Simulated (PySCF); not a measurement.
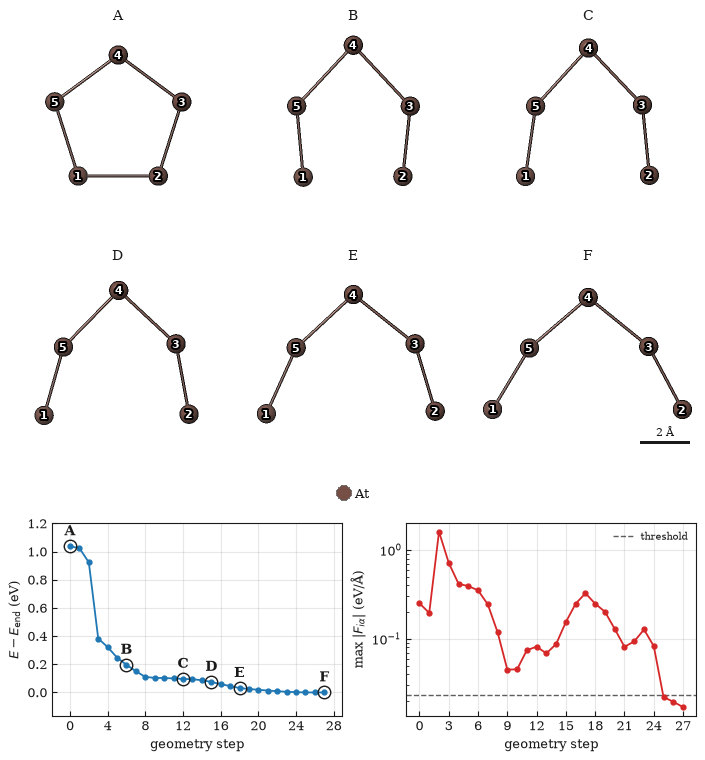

Frames of a relaxation of At$_{5}$ (charge +1, multiplicity 3), marked on the history of the run. Style: ball-and-stick. Shown at a tilt.

Theory: UKS B3LYP, At def2-SVP with ECP60; non-relativistic Hamiltonian with scalar-relativistic core potentials; density fitting in PySCF 2.14.0.

The input:
```
mol = gto.M(atom='''
At     2.78586    -0.03110    -0.00000
At     0.83086     2.65926    -0.00000
At    -2.23015     1.63898    -0.00000
At    -2.25662    -1.63982     0.00000
At     0.87005    -2.62733     0.00000''',
    basis={'At': 'def2-SVP'},
    ecp={'At': 'def2-SVP'},
    charge=1, spin=2)
mf = dft.UKS(mol, xc='B3LYP')
mf.grids.atom_grid = (50, 194)  # f atoms: at least (60, 302), unpruned
mf = mf.density_fit()  # At def2-universal-JKFIT
mf.conv_tol = 1e-08; mf.max_cycle = 55
mf.kernel(dm0)
# quasi-Newton relaxation in Cartesian coordinates to a largest gradient under 0.00045 Eh/bohr
```

Command:
```bash
OMP_NUM_THREADS=4 python run.py
```

Q: Describe the path.

A: The atom that moves furthest after the best rigid fit is At1 (2.33 Å). Near-neighbour distances that change, for instance: At1–At2 3.326 → 7.880 Å, At2–At3 3.227 → 2.964 Å, At1–At5 3.227 → 2.975 Å, At4–At5 3.279 → 3.223 Å. Bonds break: At1–At2 (3.33 → 7.88 Å). Bond angles that change, for instance: At1–At5–At4 108.9° → 161.7°, At2–At3–At4 108.9° → 157.1°, At3–At4–At5 107.1° → 100.3°. After 27 geometry steps the energy has fallen by 1.038 eV. The largest force component goes from 0.25 to 0.017 eV/Å. From step 0 to 6: At atoms move most (0.42 Å), energy −0.842 eV. From step 6 to 12: At1 moves most (0.53 Å), energy −0.100 eV. From step 12 to 15: At1 moves most (0.47 Å), energy −0.021 eV. From step 15 to 18: At1 moves most (0.53 Å), energy −0.044 eV. From step 18 to 27: At2 moves most (0.52 Å), energy −0.031 eV.

```csv
step,"E − E(0), eV","largest force component, eV/Å"
0,0.0000,0.2506
1,-0.0123,0.1956
2,-0.1138,1.6034
3,-0.6551,0.7153
4,-0.7152,0.4163
5,-0.7901,0.3916
6,-0.8417,0.3516
7,-0.8871,0.2438
8,-0.9275,0.1186
9,-0.9341,0.0449
10,-0.9352,0.0454
11,-0.9381,0.0745
12,-0.9416,0.0815
13,-0.9441,0.0685
14,-0.9506,0.0874
15,-0.9629,0.1547
16,-0.9786,0.2483
17,-0.9924,0.3256
18,-1.0065,0.2483
19,-1.0127,0.2015
20,-1.0189,0.1291
21,-1.0240,0.0813
22,-1.0287,0.0935
23,-1.0330,0.1273
24,-1.0354,0.0826
25,-1.0375,0.0221
26,-1.0376,0.0196
27,-1.0377,0.0170
```

Time and hardware: the PySCF run behind this (5 atoms in its input) took 5.4 min of wall time on 4 threads of Intel Xeon Platinum 8375C (Ice Lake). The host was shared with other jobs, which can slow a run.
